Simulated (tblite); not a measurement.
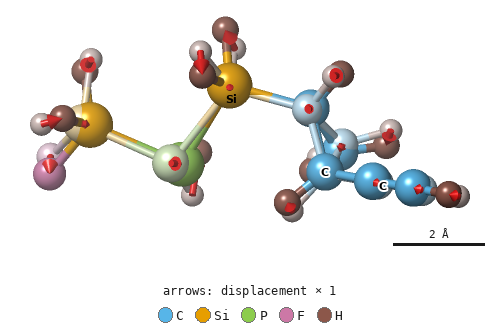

This is a relaxation of C5H10FPSi2. The starting structure is drawn faded, the final one solid; red arrows show the displacements, at their true length. The two geometries are superimposed by the best rigid fit.

Style: ball-and-stick. Shown at a tilt.

The calculation used tblite 0.8.0, GFN2-xTB geometry optimisation, gas phase. 

**Which element moves most?**

Hydrogen: up to 1.06 Å, against 0.67 Å for fluorine.

**What happened in the run?**

Over 124 geometry steps the energy falls by 19.1 kcal/mol. The atom that moves furthest after the best rigid fit is an H atom (1.06 Å). Largest moves by element: H 1.06 Å, F 0.67 Å, P 0.40 Å, C 0.22 Å, Si 0.18 Å. Among the contacts that change: F–Si 1.694 → 1.608 Å, H–P 1.444 → 1.383 Å, P–Si 2.181 → 2.239 Å, C–C 1.238 → 1.199 Å. Bond angles that change, for instance: Si–P–H 111.8° → 96.2°, Si–P–H 108.1° → 95.2°, C–Si–P 114.9° → 106.5°. Among other motions, torsion angles change about C–Si by about 30°. Cost: 2.4 s on 1 thread of Arm Neoverse N1, with other jobs on the host.
